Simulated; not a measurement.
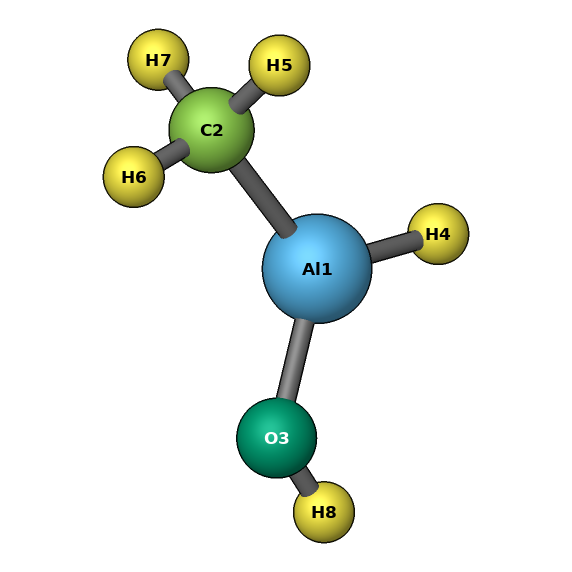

The questions are on Mulliken charges. Computed geometry: PBE0-D4/def2-TZVP optimisation. Method: RKS PBE0-D4/def2-TZVP.

List the Mulliken charges.

```
atom  value (e)
 Al1       0.54
  C2      −0.62
  O3      −0.55
  H4      −0.12
  H5       0.14
  H6       0.15
  H7       0.14
  H8       0.31
```

Mulliken values depend strongly on the basis set and can even reverse the polarity of a bond.

Run time: the PBE0-D4/def2-TZVP relaxation behind this (8 atoms in its input) needed 22 s (wall time) on 4 threads of Arm Neoverse V1. The host was shared, so the time is rough. The program was a development build.
